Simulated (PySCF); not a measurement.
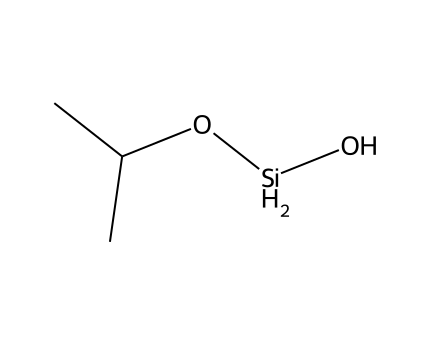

Figure drawn from computed geometries.

2D structure.

Transcribe the drawing into SMILES.

CC(C)O[SiH2]O

Give the formula, hydrogens included.

C3H10O2Si.

An optimisation with PBE0-D3(BJ)/def2-SVP gave a structure of which point group?

C1. Other conformers may differ.

Time and hardware: the PBE0-D3(BJ)/def2-SVP geometry optimisation behind this (16 atoms in its input) took 91 s (wall time) on one thread (processor not recorded).
